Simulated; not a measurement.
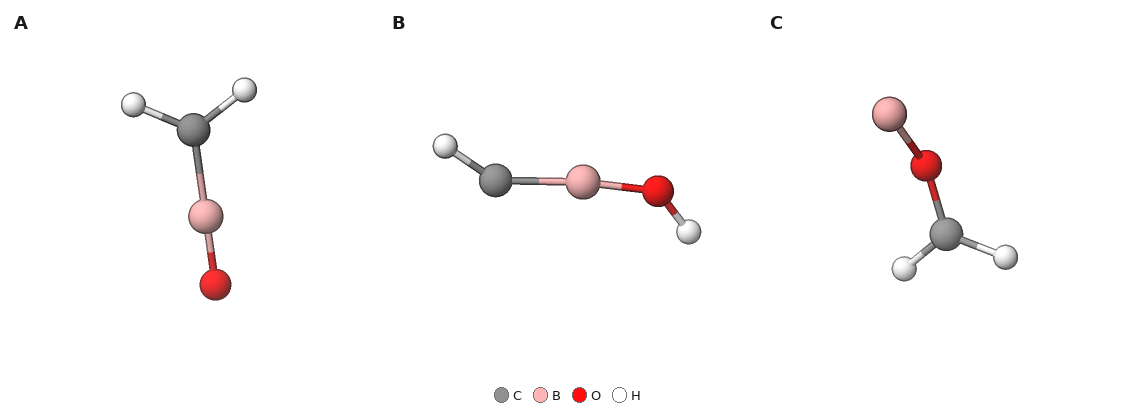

3 stationary structures of one formula. Charge +1, singlet. Geometries: PBE0-D4/def2-TZVP. Electronic energies: RHF-CCSD(T) (frozen core)/def2-TZVPP, without zero-point energy. No frequency run is at hand to confirm each as a minimum.

> Which is lowest in energy, and by how much?

A is lowest; B lies 24.1 kcal/mol above it, C lies 27.7 kcal/mol above it.

Run times: 3 timed runs behind this (CCSD(T)/def2-TZVPP; inputs of 5 atoms) took 3.5 to 6 s of wall time each, on 2 threads of Arm Neoverse V2. The hosts were shared with other jobs. The program was a development build.
